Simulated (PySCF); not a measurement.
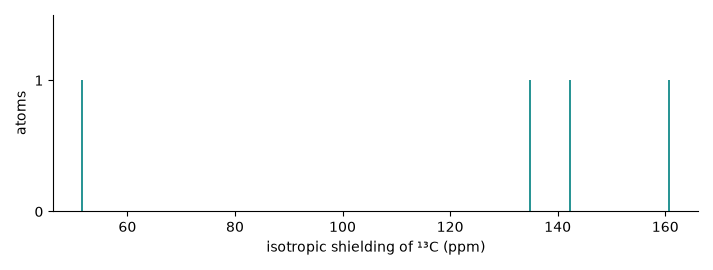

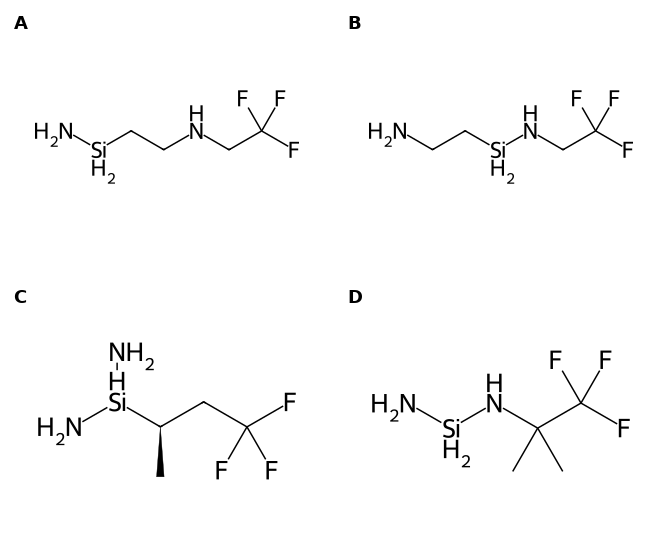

The sticks are computed shieldings of one of the molecules, for one fixed geometry (GFN2-xTB) with near-equal lines merged to their mean. Low shielding means a high chemical shift. Method: GIAO PBE0/pcSseg-1 NMR shielding, non-relativistic, gas phase (PySCF 2.14.0).

Which molecule gives this pattern?

B, `NCC[SiH2]NCC(F)(F)F`. Its 4 C atoms give lines at 51.7, 134.9, 142.4, 160.7 ppm.

The geometry is semi-empirical. Around Si such bond lengths and angles can be off by a tenth of an ångström or more and by several degrees, and values that hang on the shape move with them.

Cost: 4 timed runs behind this (PBE0/pcSseg-1 NMR shielding; inputs of 21 atoms) took 49 to 58 s of wall time each, on one thread of Arm Neoverse V2. The hosts were shared with other jobs.
